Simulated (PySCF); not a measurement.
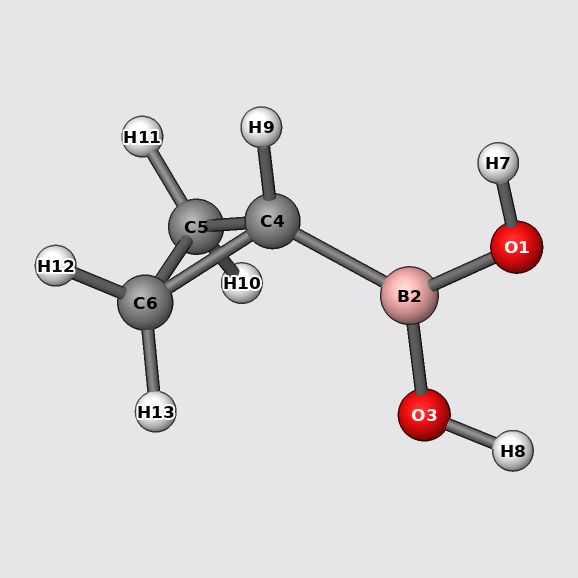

The questions are on isotropic NMR shieldings of the H atoms. The geometry was computed by an optimisation with PBE0-D3(BJ)/def2-SVP. No frequency run is at hand to confirm it as a minimum. Method: GIAO PBE0/pcSseg-1 NMR shielding, non-relativistic, IEF-PCM chloroform (PySCF 2.14.0).

Which H atom is the most shielded (lowest chemical shift)?

Answer. H9 (31.79 ppm).

Which H atom is the least shielded (highest chemical shift)?

Answer. H7 (26.66 ppm).

How wide is the range of H shifts?

Answer. 5.13 ppm.

List the isotropic NMR shieldings of the H atoms.

| atom | σ (ppm) |
| --- | --- |
| H7 | 26.66 |
| H8 | 27.53 |
| H9 | 31.79 |
| H10 | 30.71 |
| H11 | 30.62 |
| H12 | 30.63 |
| H13 | 30.67 |

Run time: the PBE0/pcSseg-1 NMR shielding run behind this (13 atoms in its input) took 20 s (wall time) on one thread of Arm Neoverse N1, with a peak memory of 0.77 GiB. The host was shared with other jobs, which can slow a run.
